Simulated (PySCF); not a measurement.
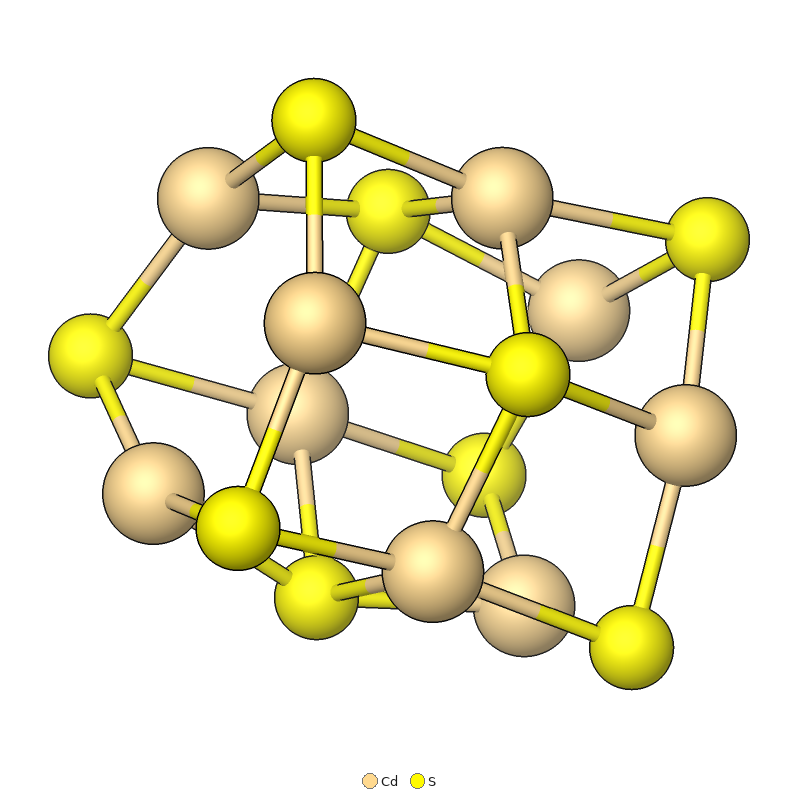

The geometry was computed by an optimisation with GFN2-xTB. No frequency run is at hand to confirm it as a minimum. Level of theory: PBE/def2-SVP, gas phase, core potentials on Cd (PySCF 2.14.0). Excitations: vertical, linear response.

Computed properties:

The species is Cd₉S₉.
- HOMO energy (Kohn–Sham orbital): −5.69 eV
- LUMO energy (Kohn–Sham orbital): −3.77 eV
- HOMO–LUMO gap: 1.92 eV
- mean static polarisability: 438.2 bohr³
- lowest vertical singlet excitation: 1.99 eV
- its oscillator strength: 0.005

The geometry is semi-empirical. Around Cd such bond lengths and angles can be off by a tenth of an ångström or more and by several degrees, and values that hang on the shape move with them.

Timing: the TDDFT PBE/def2-SVP run behind this (18 atoms in its input) took 3.7 min of wall time on one thread of Arm Neoverse N1, with a peak memory of 0.66 GiB. The host was shared, so the time is rough.
